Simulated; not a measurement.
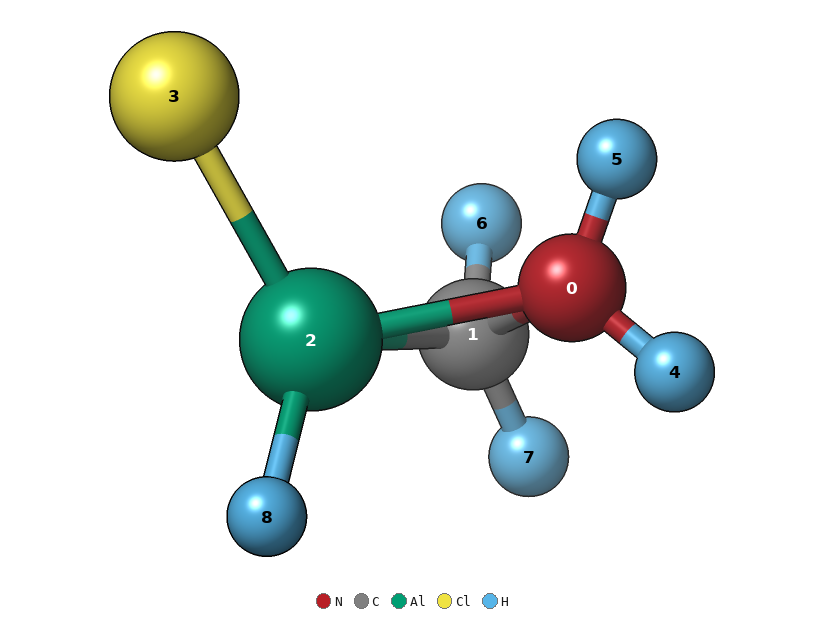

The picture shows the input geometry. Atoms are numbered from 0, in the order of the input.

Input:

```yaml
crystal:
  periodic: [false, false, false]
  atoms:
    - {symbol: N, position_ang: [-0.260172, 0.870775, -0.184481]}
    - {symbol: C, position_ang: [0.472421, -0.298668, -0.847589]}
    - {symbol: Al, position_ang: [0.091748, -0.673049, 1.013030]}
    - {symbol: Cl, position_ang: [-1.743196, -1.648147, 1.439958]}
    - {symbol: H, position_ang: [0.249863, 1.743105, -0.198123]}
    - {symbol: H, position_ang: [-1.188794, 1.022337, -0.554682]}
    - {symbol: H, position_ang: [-0.103929, -0.693285, -1.679897]}
    - {symbol: H, position_ang: [1.456888, 0.018024, -1.183260]}
    - {symbol: H, position_ang: [1.113670, -0.387392, 2.178044]}
basis:
  gaussian: {orbitals: "6-31G*"}
hamiltonian: {xc: {name: PBE}, dispersion: d3bj}
md: {timestep: 0.5 fs, n_steps: 20, ensemble: nvt_langevin, temperature: 300, initial_velocities: maxwell_boltzmann, friction: 0.01, seed: 728}
```

Command:

```sh
dft run in.yaml --threads 2 --pin off --events-out ev --progress --plain --max-ram 4352MiB
```

Result (its end):

```
mean field -21716.46177775 eV, -798.0652503857 hartree, gradient 3.5e-5 eV, S^2 0.000000; 1 other end points of the search recorded, 0 dependent functions left out
the calculation of the forces begins
reference -21716.46181817 eV, -798.0652518713 hartree; 24, 24 occupied and 54, 54 virtual orbitals, 1002 factors
md step    20: t =    10.00 fs  T =   189.9 K  F+E_penalty+E_count = -21716.64429522 eV  E_kin = 0.220966 eV  (27 SCF iters)
Total energy: -21716.64433565 eV, -798.0719592649 hartree
Atom 0 at    -0.279877     0.903163    -0.162893 Å, force     0.216435    -1.219092    -0.378845 eV/Å
Atom 1 at     0.463918    -0.292645    -0.856046 Å, force    -0.390429     0.116778     0.247705 eV/Å
Atom 2 at     0.166880    -0.695448     1.026113 Å, force    -0.782448    -0.232790     0.380051 eV/Å
Atom 3 at    -1.779519    -1.656311     1.435413 Å, force     0.607390     0.283324    -0.053039 eV/Å
Atom 4 at     0.166377     1.792897    -0.325805 Å, force     0.252918     0.669180    -0.029126 eV/Å
Atom 5 at    -1.242384     0.936931    -0.487992 Å, force    -0.379720     0.114669    -0.004575 eV/Å
Atom 6 at     0.000609    -0.655377    -1.787833 Å, force    -0.178097     0.093311     0.270124 eV/Å
Atom 7 at     1.471177     0.030561    -1.061702 Å, force     0.738434     0.292258    -0.206112 eV/Å
Atom 8 at     1.155873    -0.360230     2.250991 Å, force    -0.084482    -0.117637    -0.226184 eV/Å
Dipole moment:     0.324733     0.723362    -0.665560 e Å
```

The run converged.

Run time: the run behind this (9 atoms in its input) took 25 s of wall time on 2 threads of Arm Neoverse V2. The host was shared with other jobs. The program was a development build.
